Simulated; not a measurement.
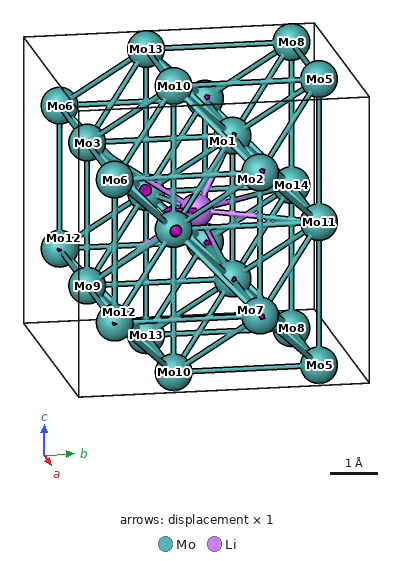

A relaxation of a defect cell of composition LiMo$_{16}$. The starting structure is drawn; purple arrows show the displacements, at their true length.

A ball-and-stick model of the cell of the calculation (origin shifted), seen slightly off an axis.

It is an interstitial Li in bcc Mo. The run was meant to prepare an end point of a later path (interstitial hop) calculation, from a guessed geometry; whether the relaxed structure still is that end point isn't judged here.

The calculation used DFT LDA, scalar-relativistic, plane waves, PAW.

Input
```yaml
crystal:
  lattice:
    - [6.3, 0.0, 0.0]
    - [0.0, 6.3, 0.0]
    - [0.0, 0.0, 6.3]
  atoms:
    - { symbol: Mo, position: [0.0, 0.0, 0.0] }
    - { symbol: Mo, position: [0.5, 0.0, 0.0] }
    - { symbol: Mo, position: [0.0, 0.5, 0.0] }
    - { symbol: Mo, position: [0.0, 0.0, 0.5] }
    - { symbol: Mo, position: [0.25, 0.25, 0.25] }
    - { symbol: Mo, position: [0.5, 0.5, 0.0] }
    - { symbol: Mo, position: [0.5, 0.0, 0.5] }
    - { symbol: Mo, position: [0.75, 0.25, 0.25] }
    - { symbol: Mo, position: [0.0, 0.5, 0.5] }
    - { symbol: Mo, position: [0.25, 0.75, 0.25] }
    - { symbol: Mo, position: [0.25, 0.25, 0.75] }
    - { symbol: Mo, position: [0.5, 0.5, 0.5] }
    - { symbol: Mo, position: [0.75, 0.75, 0.25] }
    - { symbol: Mo, position: [0.75, 0.25, 0.75] }
    - { symbol: Mo, position: [0.25, 0.75, 0.75] }
    - { symbol: Mo, position: [0.75, 0.75, 0.75] }
    - { symbol: Li, position: [0.0054126, 0.8750028, 0.7471084] }
basis:
  ecutwfc: 420.0
kpoints:
  mp_grid: { grid: [3, 3, 3] }
hamiltonian:
  xc: lda
scf:
  occupations: { method: gaussian, width: 0.05 }
  lower_state_search: "off"
relax:
  f_tol: 0.03
  max_steps: 60
  adjacent_minimum: "off"
```

Launched with:
```bash
dft run input.yaml --threads 4 --pin off --max-ram 10240MiB --backend cpu --events-out ev --progress --plain --runs-dir out
```

Atoms of which element are displaced furthest, and by how much?

Answer. Lithium: up to 0.74 Å, against 0.41 Å for molybdenum.

Describe the change and its energy.

Answer. After 9 accepted moves (10 points after the start) the energy has fallen by 4.591 eV per cell of the calculation. The largest force component goes from 7.4 to 0.0073 eV/Å. The line search rejected the trial step at point 3 of the run, counted from 0. The atom that moves furthest is Li17 (0.74 Å along −b). By element the largest moves are Li 0.74 Å, Mo 0.41 Å. The lattice vectors keep their values. Among the contacts that change: Mo15–Mo16 3.150 → 2.342 Å, Mo11–Li17 2.821 → 3.513 Å, Mo14–Li17 2.858 → 3.514 Å, Mo4–Li17 1.745 → 2.300 Å. Among the angles between lasting bonds that change: Mo15–Li17–Mo16 126.8° → 180.0°, Mo1–Li17–Mo4 126.8° → 90.0°, Mo1–Li17–Mo9 149.6° → 180.0°. Cost: 38 s on 4 threads of AMD EPYC 9R45 96-Core Processor (Zen 5), on a shared host, peak memory 1.1 GiB.

Limits of the set-up: the periodic images lie only 6.3 Å apart, so the values are limited by the cell's size.
